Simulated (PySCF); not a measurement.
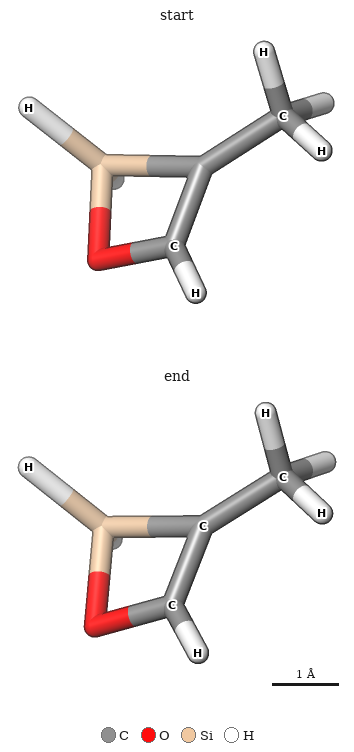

The structure of C3H6OSi before (top) and after (bottom) a relaxation, at one scale.

Style: stick. Shown at a tilt.

The start comes from GFN2-xTB. Its atoms were then displaced at random by about 0.01 Å.

Method: PBE0-D3(BJ)/def2-SVP geometry optimisation, gas phase (PySCF 2.14.0, density-fitted response routines). 

Summarise the run.

Answer. The largest move after the best rigid fit is that of the O atom, 0.10 Å. Largest moves by element: O 0.10 Å, H 0.06 Å, Si 0.04 Å, C 0.03 Å. Among the contacts that change: O–Si 1.675 → 1.738 Å, H–Si 1.442 → 1.490 Å, C–Si 1.892 → 1.851 Å, C–H 1.064 → 1.102 Å. Bond angles that change, for instance: C–O–Si 94.1° → 86.9°, H–Si–H 115.9° → 109.5°, C–C–O 106.7° → 111.9°. After 5 geometry steps the energy has fallen by 7.29 kcal/mol. Cost: 23 s on 1 thread of Arm Neoverse V1 (shared host).
